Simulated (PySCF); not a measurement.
Energy and gradient calculation of CH$_{5}$OSi (part 2 of 2)

The same run, continued: CH$_{5}$OSi, multiplicity 2; PBE/pcseg-2, UKS (PySCF 2.14.0). The geometry comes from this level: PBE0-D4/def2-TZVP.

Geometry of the input (Å):
```
C  -0.6882  0.9018  -0.0994
Si 0.6703  -0.3234  -0.4584
O  0.2012  -1.7536  0.2346
H  -1.6286  0.5890  -0.5571
H  -0.4247  1.8870  -0.4909
H  -0.8416  0.9864  0.9807
H  1.9746  0.1329  0.1294
H  0.8289  -2.4772  0.2054
```

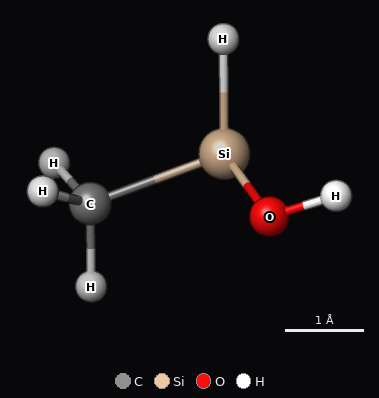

Fig. 1: The input geometry (ball-and-stick view, seen at a tilt).

**Output, continued**
```
MO #136 energy= 4.58273296425407   | 4.58619235779358   occ= 0 | 0
MO #137 energy= 4.6028395361743    | 4.60551258429595   occ= 0 | 0
MO #138 energy= 4.64101682605511   | 4.6443113061408    occ= 0 | 0
MO #139 energy= 4.68369463381463   | 4.68792444137191   occ= 0 | 0
MO #140 energy= 4.70647115095706   | 4.71033368872987   occ= 0 | 0
MO #141 energy= 4.79163377497622   | 4.79676603774373   occ= 0 | 0
MO #142 energy= 4.92046903323491   | 4.92160948221418   occ= 0 | 0
MO #143 energy= 4.97318371387991   | 4.98478762188451   occ= 0 | 0
MO #144 energy= 5.06092323758234   | 5.0645316764777    occ= 0 | 0
MO #145 energy= 5.09517924602748   | 5.09818744488752   occ= 0 | 0
MO #146 energy= 5.11000403716354   | 5.11317026313462   occ= 0 | 0
MO #147 energy= 5.52228589167402   | 5.52465766794146   occ= 0 | 0
MO #148 energy= 5.59963452906558   | 5.60243135059364   occ= 0 | 0
MO #149 energy= 5.60933591902832   | 5.61054320899109   occ= 0 | 0
MO #150 energy= 5.70674374913182   | 5.70849300223433   occ= 0 | 0
MO #151 energy= 5.72047134073189   | 5.724133821335     occ= 0 | 0
MO #152 energy= 5.73118553151726   | 5.7327659583242    occ= 0 | 0
MO #153 energy= 5.76242298810359   | 5.76430366265374   occ= 0 | 0
MO #154 energy= 5.93620382274472   | 5.93896885580184   occ= 0 | 0
MO #155 energy= 5.97910899433776   | 5.98033034052314   occ= 0 | 0
MO #156 energy= 6.02176966546893   | 6.02347933441685   occ= 0 | 0
MO #157 energy= 6.03514510316309   | 6.03666091183584   occ= 0 | 0
MO #158 energy= 6.0876857591851    | 6.09572854909055   occ= 0 | 0
MO #159 energy= 6.19785895600272   | 6.20563394597396   occ= 0 | 0
MO #160 energy= 6.24077112341409   | 6.24989780748633   occ= 0 | 0
MO #161 energy= 6.47721562901888   | 6.48221128899146   occ= 0 | 0
MO #162 energy= 6.79747458788218   | 6.80030348347834   occ= 0 | 0
MO #163 energy= 7.15347989390073   | 7.15549929027846   occ= 0 | 0
MO #164 energy= 14.8257101246244   | 14.8342777800349   occ= 0 | 0

To work with the spin densities directly, `use mulliken_meta_spin()` only printing them here.

 ** Mulliken spin pop alpha/beta on meta-lowdin orthogonal AOs **
 ** Mulliken Spin Density (per AO)  **
spin_pop of  0 C 1s        0.00000
spin_pop of  0 C 2s        0.00397
spin_pop of  0 C 3s        0.00005
spin_pop of  0 C 4s        0.00045
spin_pop of  0 C 2px       0.00825
spin_pop of  0 C 2py       0.00676
spin_pop of  0 C 2pz       0.00276
spin_pop of  0 C 3px       0.00011
spin_pop of  0 C 3py       0.00008
spin_pop of  0 C 3pz       0.00026
spin_pop of  0 C 4px      -0.00003
spin_pop of  0 C 4py      -0.00001
spin_pop of  0 C 4pz       0.00013
spin_pop of  0 C 3dxy      0.00000
spin_pop of  0 C 3dyz     -0.00003
spin_pop of  0 C 3dz^2    -0.00000
spin_pop of  0 C 3dxz     -0.00001
spin_pop of  0 C 3dx2-y2    0.00002
spin_pop of  0 C 4dxy     -0.00000
spin_pop of  0 C 4dyz      0.00002
spin_pop of  0 C 4dz^2     0.00001
spin_pop of  0 C 4dxz      0.00002
spin_pop of  0 C 4dx2-y2   -0.00000
spin_pop of  0 C 4f-3      0.00001
spin_pop of  0 C 4f-2      0.00001
spin_pop of  0 C 4f-1      0.00000
spin_pop of  0 C 4f+0      0.00007
spin_pop of  0 C 4f+1      0.00002
spin_pop of  0 C 4f+2      0.00000
spin_pop of  0 C 4f+3     -0.00000
spin_pop of  1 Si 1s       -0.00000
spin_pop of  1 Si 2s        0.00000
spin_pop of  1 Si 3s        0.17559
spin_pop of  1 Si 4s        0.00519
spin_pop of  1 Si 5s        0.00010
spin_pop of  1 Si 2px      -0.00000
spin_pop of  1 Si 2py      -0.00000
spin_pop of  1 Si 2pz       0.00002
spin_pop of  1 Si 3px       0.01212
spin_pop of  1 Si 3py       0.03201
spin_pop of  1 Si 3pz       0.57796
spin_pop of  1 Si 4px      -0.00015
spin_pop of  1 Si 4py      -0.00002
spin_pop of  1 Si 4pz       0.00155
spin_pop of  1 Si 5px       0.00001
spin_pop of  1 Si 5py      -0.00001
spin_pop of  1 Si 5pz       0.00009
spin_pop of  1 Si 3dxy     -0.00003
spin_pop of  1 Si 3dyz      0.00027
spin_pop of  1 Si 3dz^2     0.00292
spin_pop of  1 Si 3dxz     -0.00006
spin_pop of  1 Si 3dx2-y2    0.00011
spin_pop of  1 Si 4dxy     -0.00006
spin_pop of  1 Si 4dyz      0.00011
spin_pop of  1 Si 4dz^2     0.00184
spin_pop of  1 Si 4dxz     -0.00001
spin_pop of  1 Si 4dx2-y2    0.00002
spin_pop of  1 Si 4f-3      0.00000
spin_pop of  1 Si 4f-2     -0.00000
spin_pop of  1 Si 4f-1     -0.00010
spin_pop of  1 Si 4f+0     -0.00000
spin_pop of  1 Si 4f+1     -0.00003
spin_pop of  1 Si 4f+2     -0.00000
spin_pop of  1 Si 4f+3      0.00001
spin_pop of  2 O 1s       -0.00000
spin_pop of  2 O 2s        0.00166
spin_pop of  2 O 3s        0.00014
spin_pop of  2 O 4s        0.00017
spin_pop of  2 O 2px      -0.00030
spin_pop of  2 O 2py       0.00007
spin_pop of  2 O 2pz       0.08889
spin_pop of  2 O 3px       0.00001
spin_pop of  2 O 3py       0.00029
spin_pop of  2 O 3pz       0.00443
spin_pop of  2 O 4px       0.00001
spin_pop of  2 O 4py      -0.00000
spin_pop of  2 O 4pz      -0.00001
spin_pop of  2 O 3dxy      0.00001
spin_pop of  2 O 3dyz      0.00000
spin_pop of  2 O 3dz^2    -0.00006
spin_pop of  2 O 3dxz      0.00004
spin_pop of  2 O 3dx2-y2   -0.00000
spin_pop of  2 O 4dxy      0.00000
spin_pop of  2 O 4dyz      0.00005
spin_pop of  2 O 4dz^2     0.00000
spin_pop of  2 O 4dxz      0.00000
spin_pop of  2 O 4dx2-y2   -0.00000
spin_pop of  2 O 4f-3      0.00000
spin_pop of  2 O 4f-2      0.00000
spin_pop of  2 O 4f-1      0.00001
spin_pop of  2 O 4f+0      0.00001
spin_pop of  2 O 4f+1     -0.00001
spin_pop of  2 O 4f+2      0.00002
spin_pop of  2 O 4f+3      0.00001
spin_pop of  3 H 1s       -0.00057
spin_pop of  3 H 2s        0.00015
spin_pop of  3 H 3s        0.00013
spin_pop of  3 H 2px       0.00002
spin_pop of  3 H 2py      -0.00001
spin_pop of  3 H 2pz      -0.00000
spin_pop of  3 H 3px       0.00001
spin_pop of  3 H 3py       0.00000
spin_pop of  3 H 3pz      -0.00000
spin_pop of  3 H 3dxy      0.00000
spin_pop of  3 H 3dyz      0.00000
spin_pop of  3 H 3dz^2     0.00000
spin_pop of  3 H 3dxz      0.00000
spin_pop of  3 H 3dx2-y2    0.00000
spin_pop of  4 H 1s       -0.00127
spin_pop of  4 H 2s        0.00033
spin_pop of  4 H 3s        0.00004
spin_pop of  4 H 2px       0.00001
spin_pop of  4 H 2py       0.00000
spin_pop of  4 H 2pz      -0.00000
spin_pop of  4 H 3px       0.00000
spin_pop of  4 H 3py      -0.00000
spin_pop of  4 H 3pz       0.00000
spin_pop of  4 H 3dxy     -0.00000
spin_pop of  4 H 3dyz      0.00000
spin_pop of  4 H 3dz^2     0.00000
spin_pop of  4 H 3dxz      0.00000
spin_pop of  4 H 3dx2-y2    0.00000
spin_pop of  5 H 1s        0.02659
spin_pop of  5 H 2s        0.00269
spin_pop of  5 H 3s        0.00003
spin_pop of  5 H 2px       0.00001
spin_pop of  5 H 2py      -0.00001
spin_pop of  5 H 2pz       0.00000
spin_pop of  5 H 3px       0.00000
spin_pop of  5 H 3py       0.00001
spin_pop of  5 H 3pz       0.00003
spin_pop of  5 H 3dxy      0.00000
spin_pop of  5 H 3dyz      0.00000
spin_pop of  5 H 3dz^2     0.00000
spin_pop of  5 H 3dxz     -0.00000
spin_pop of  5 H 3dx2-y2    0.00000
spin_pop of  6 H 1s        0.04433
spin_pop of  6 H 2s        0.00018
spin_pop of  6 H 3s        0.00060
spin_pop of  6 H 2px       0.00012
spin_pop of  6 H 2py      -0.00003
spin_pop of  6 H 2pz      -0.00034
spin_pop of  6 H 3px       0.00001
spin_pop of  6 H 3py       0.00000
spin_pop of  6 H 3pz       0.00001
spin_pop of  6 H 3dxy     -0.00000
spin_pop of  6 H 3dyz      0.00001
spin_pop of  6 H 3dz^2     0.00000
spin_pop of  6 H 3dxz      0.00003
spin_pop of  6 H 3dx2-y2    0.00001
spin_pop of  7 H 1s       -0.00183
spin_pop of  7 H 2s        0.00076
spin_pop of  7 H 3s        0.00004
spin_pop of  7 H 2px      -0.00002
spin_pop of  7 H 2py      -0.00000
spin_pop of  7 H 2pz       0.00010
spin_pop of  7 H 3px       0.00000
spin_pop of  7 H 3py       0.00000
spin_pop of  7 H 3pz       0.00001
spin_pop of  7 H 3dxy      0.00000
spin_pop of  7 H 3dyz      0.00000
spin_pop of  7 H 3dz^2    -0.00000
spin_pop of  7 H 3dxz     -0.00000
spin_pop of  7 H 3dx2-y2    0.00000
 ** Mulliken Spin Density (per atom)  **
spin density of  0 C =      0.02292
spin density of  1 Si =      0.80945
spin density of  2 O =      0.09542
spin density of  3 H =     -0.00027
spin density of  4 H =     -0.00087
spin density of  5 H =      0.02936
spin density of  6 H =      0.04492
spin density of  7 H =     -0.00093
 ** Mulliken pop alpha/beta on meta-lowdin orthogonal AOs **
 ** Mulliken pop       alpha | beta **
pop of  0 C 1s        0.99994 | 0.99993
pop of  0 C 2s        0.54333 | 0.53936
pop of  0 C 3s        0.00102 | 0.00096
pop of  0 C 4s        0.00154 | 0.00109
pop of  0 C 2px       0.59700 | 0.58874
pop of  0 C 2py       0.59080 | 0.58404
pop of  0 C 2pz       0.57333 | 0.57057
pop of  0 C 3px       0.00091 | 0.00080
pop of  0 C 3py       0.00090 | 0.00082
pop of  0 C 3pz       0.00093 | 0.00067
pop of  0 C 4px       0.00015 | 0.00018
pop of  0 C 4py       0.00028 | 0.00029
pop of  0 C 4pz       0.00025 | 0.00012
pop of  0 C 3dxy      0.00057 | 0.00057
pop of  0 C 3dyz      0.00020 | 0.00023
pop of  0 C 3dz^2     0.00041 | 0.00042
pop of  0 C 3dxz      0.00020 | 0.00021
pop of  0 C 3dx2-y2    0.00013 | 0.00011
pop of  0 C 4dxy      0.00002 | 0.00002
pop of  0 C 4dyz      0.00004 | 0.00002
pop of  0 C 4dz^2     0.00006 | 0.00005
pop of  0 C 4dxz      0.00005 | 0.00003
pop of  0 C 4dx2-y2    0.00008 | 0.00008
pop of  0 C 4f-3      0.00019 | 0.00018
pop of  0 C 4f-2      0.00003 | 0.00002
pop of  0 C 4f-1      0.00001 | 0.00001
pop of  0 C 4f+0      0.00043 | 0.00036
pop of  0 C 4f+1      0.00005 | 0.00003
pop of  0 C 4f+2      0.00001 | 0.00001
pop of  0 C 4f+3      0.00012 | 0.00012
pop of  1 Si 1s        0.99999 | 0.99999
pop of  1 Si 2s        0.99978 | 0.99977
pop of  1 Si 3s        0.66918 | 0.49359
pop of  1 Si 4s        0.00742 | 0.00223
pop of  1 Si 5s        0.00044 | 0.00034
pop of  1 Si 2px       0.99991 | 0.99991
pop of  1 Si 2py       0.99991 | 0.99991
pop of  1 Si 2pz       0.99992 | 0.99989
pop of  1 Si 3px       0.38202 | 0.36990
pop of  1 Si 3py       0.27115 | 0.23914
pop of  1 Si 3pz       0.70716 | 0.12920
pop of  1 Si 4px       0.00471 | 0.00486
pop of  1 Si 4py       0.00405 | 0.00407
pop of  1 Si 4pz       0.00276 | 0.00120
pop of  1 Si 5px       0.00048 | 0.00047
pop of  1 Si 5py       0.00081 | 0.00083
pop of  1 Si 5pz       0.00024 | 0.00015
pop of  1 Si 3dxy      0.00288 | 0.00292
pop of  1 Si 3dyz      0.00244 | 0.00217
pop of  1 Si 3dz^2     0.00492 | 0.00200
pop of  1 Si 3dxz      0.00137 | 0.00142
pop of  1 Si 3dx2-y2    0.00208 | 0.00197
pop of  1 Si 4dxy      0.00292 | 0.00298
pop of  1 Si 4dyz      0.00220 | 0.00209
pop of  1 Si 4dz^2     0.00320 | 0.00136
pop of  1 Si 4dxz      0.00121 | 0.00122
pop of  1 Si 4dx2-y2    0.00221 | 0.00219
pop of  1 Si 4f-3      0.00015 | 0.00015
pop of  1 Si 4f-2      0.00004 | 0.00004
pop of  1 Si 4f-1      0.00015 | 0.00025
pop of  1 Si 4f+0      0.00011 | 0.00011
pop of  1 Si 4f+1      0.00003 | 0.00006
pop of  1 Si 4f+2      0.00002 | 0.00002
pop of  1 Si 4f+3      0.00014 | 0.00014
pop of  2 O 1s        0.99997 | 0.99997
pop of  2 O 2s        0.82087 | 0.81921
pop of  2 O 3s        0.00167 | 0.00154
pop of  2 O 4s        0.00071 | 0.00054
pop of  2 O 2px       0.86126 | 0.86156
pop of  2 O 2py       0.74860 | 0.74854
pop of  2 O 2pz       0.95126 | 0.86237
pop of  2 O 3px       0.00220 | 0.00219
pop of  2 O 3py       0.00244 | 0.00215
pop of  2 O 3pz       0.00667 | 0.00224
pop of  2 O 4px       0.00026 | 0.00025
pop of  2 O 4py       0.00032 | 0.00033
pop of  2 O 4pz       0.00016 | 0.00017
pop of  2 O 3dxy      0.00166 | 0.00165
pop of  2 O 3dyz      0.00070 | 0.00070
pop of  2 O 3dz^2     0.00106 | 0.00111
pop of  2 O 3dxz      0.00112 | 0.00108
pop of  2 O 3dx2-y2    0.00076 | 0.00076
pop of  2 O 4dxy      0.00009 | 0.00009
pop of  2 O 4dyz      0.00016 | 0.00011
pop of  2 O 4dz^2     0.00011 | 0.00011
pop of  2 O 4dxz      0.00012 | 0.00011
pop of  2 O 4dx2-y2    0.00010 | 0.00010
pop of  2 O 4f-3      0.00014 | 0.00014
pop of  2 O 4f-2      0.00006 | 0.00006
pop of  2 O 4f-1      0.00020 | 0.00019
pop of  2 O 4f+0      0.00013 | 0.00013
pop of  2 O 4f+1      0.00008 | 0.00008
pop of  2 O 4f+2      0.00012 | 0.00010
pop of  2 O 4f+3      0.00027 | 0.00026
pop of  3 H 1s        0.42504 | 0.42561
pop of  3 H 2s        0.00240 | 0.00225
pop of  3 H 3s        0.00119 | 0.00106
pop of  3 H 2px       0.00026 | 0.00024
pop of  3 H 2py       0.00003 | 0.00004
pop of  3 H 2pz       0.00004 | 0.00005
pop of  3 H 3px       0.00008 | 0.00007
pop of  3 H 3py       0.00005 | 0.00005
pop of  3 H 3pz       0.00005 | 0.00005
pop of  3 H 3dxy      0.00001 | 0.00001
pop of  3 H 3dyz      0.00001 | 0.00001
pop of  3 H 3dz^2     0.00000 | 0.00000
pop of  3 H 3dxz      0.00002 | 0.00002
pop of  3 H 3dx2-y2    0.00002 | 0.00002
pop of  4 H 1s        0.42528 | 0.42655
pop of  4 H 2s        0.00235 | 0.00202
pop of  4 H 3s        0.00105 | 0.00101
pop of  4 H 2px       0.00004 | 0.00003
pop of  4 H 2py       0.00029 | 0.00028
pop of  4 H 2pz       0.00004 | 0.00004
pop of  4 H 3px       0.00005 | 0.00005
pop of  4 H 3py       0.00008 | 0.00008
pop of  4 H 3pz       0.00005 | 0.00004
pop of  4 H 3dxy      0.00001 | 0.00001
pop of  4 H 3dyz      0.00002 | 0.00002
pop of  4 H 3dz^2     0.00001 | 0.00001
pop of  4 H 3dxz      0.00001 | 0.00000
pop of  4 H 3dx2-y2    0.00003 | 0.00002
pop of  5 H 1s        0.43944 | 0.41285
pop of  5 H 2s        0.00471 | 0.00202
pop of  5 H 3s        0.00111 | 0.00107
pop of  5 H 2px       0.00007 | 0.00006
pop of  5 H 2py       0.00003 | 0.00004
pop of  5 H 2pz       0.00026 | 0.00026
pop of  5 H 3px       0.00004 | 0.00004
pop of  5 H 3py       0.00005 | 0.00004
pop of  5 H 3pz       0.00012 | 0.00009
pop of  5 H 3dxy      0.00000 | 0.00000
pop of  5 H 3dyz      0.00001 | 0.00001
pop of  5 H 3dz^2     0.00004 | 0.00003
pop of  5 H 3dxz      0.00001 | 0.00001
pop of  5 H 3dx2-y2    0.00000 | 0.00000
pop of  6 H 1s        0.57305 | 0.52872
pop of  6 H 2s        0.00161 | 0.00143
pop of  6 H 3s        0.00099 | 0.00039
pop of  6 H 2px       0.00154 | 0.00142
pop of  6 H 2py       0.00030 | 0.00033
pop of  6 H 2pz       0.00024 | 0.00058
pop of  6 H 3px       0.00004 | 0.00003
pop of  6 H 3py       0.00003 | 0.00002
pop of  6 H 3pz       0.00002 | 0.00001
pop of  6 H 3dxy      0.00004 | 0.00004
pop of  6 H 3dyz      0.00001 | 0.00001
pop of  6 H 3dz^2     0.00001 | 0.00001
pop of  6 H 3dxz      0.00010 | 0.00006
pop of  6 H 3dx2-y2    0.00006 | 0.00005
pop of  7 H 1s        0.31463 | 0.31646
pop of  7 H 2s        0.00463 | 0.00386
pop of  7 H 3s        0.00288 | 0.00284
pop of  7 H 2px       0.00092 | 0.00095
pop of  7 H 2py       0.00056 | 0.00056
pop of  7 H 2pz       0.00133 | 0.00123
pop of  7 H 3px       0.00016 | 0.00016
pop of  7 H 3py       0.00007 | 0.00007
pop of  7 H 3pz       0.00004 | 0.00004
pop of  7 H 3dxy      0.00006 | 0.00005
pop of  7 H 3dyz      0.00001 | 0.00000
pop of  7 H 3dz^2     0.00003 | 0.00003
pop of  7 H 3dxz      0.00001 | 0.00001
pop of  7 H 3dx2-y2    0.00002 | 0.00002
In total            17.00000 | 16.00000
 ** Mulliken atomic charges   ( Nelec_alpha | Nelec_beta ) **
charge of  0C =     -0.60303  (     3.31297      3.29005 )
charge of  1Si =      0.65747  (     7.07599      6.26654 )
charge of  2O =     -0.71111  (     4.40327      4.30784 )
charge of  3H =      0.14131  (     0.42921      0.42948 )
charge of  4H =      0.14053  (     0.42930      0.43017 )
charge of  5H =      0.13759  (     0.44589      0.41653 )
charge of  6H =     -0.11114  (     0.57803      0.53311 )
charge of  7H =      0.34838  (     0.32535      0.32628 )
Dipole moment(X, Y, Z, Debye):  0.45002, -0.15979, -0.05911
```

**Summary**

- outcome: converged
- total energy: −405.608569 hartree
- basis functions: 164
- largest force: 0.481 eV/Å
- ⟨S²⟩: 0.752
- dipole moment: 0.48 D
- wall time: 2 min
- peak memory: 2.1 GiB

**Notes**

Also noted for this run: the logged alpha LUMO, the gap or both are in doubt.

Hardware used: one thread of Arm Neoverse V2. The host was shared with other jobs.
